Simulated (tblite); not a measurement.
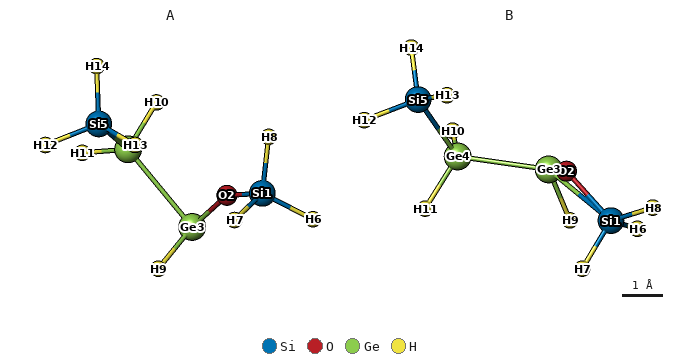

Two geometries of Ge$_{2}$Si$_{2}$H$_{9}$O (multiplicity 2), drawn at one scale. One is the start of a relaxation, the other its converged end. The picture is a ball-and-stick view, seen from a free direction.

These are results of tblite, GFN2-xTB geometry optimisation, gas phase, not measurements. 

**Which one is relaxed?**

Structure A is the relaxed one. After 229 geometry steps the energy has fallen by 27.0 kcal/mol. The atom that moves furthest after the best rigid fit is H9 (2.35 Å). By element the largest moves are H 2.35 Å, Ge 1.74 Å, O 1.35 Å, Si 0.86 Å. Among the contacts that change: Si1–Ge3 2.812 → 3.344 Å, Ge3–Ge4 2.360 → 2.549 Å, Ge3–H9 1.559 → 1.659 Å, Ge4–Si5 2.289 → 2.381 Å. Among the angles between lasting bonds that change: Si1–O2–Ge3 107.4° → 155.5°, O2–Ge3–Ge4 114.2° → 86.9°, Ge4–Ge3–H9 112.1° → 98.3°. Among other motions, groups turn about Ge4–Si5 by about 40°, Si1–O2 by about 35°, O2–Ge3 by about 25°.

A run of the GFN2-xTB geometry optimisation behind this (14 atoms in its input) took 2.2 s (wall time) on one thread of AMD EPYC 7B13, with a peak memory of 0.18 GiB. The host was shared, so the time is rough.
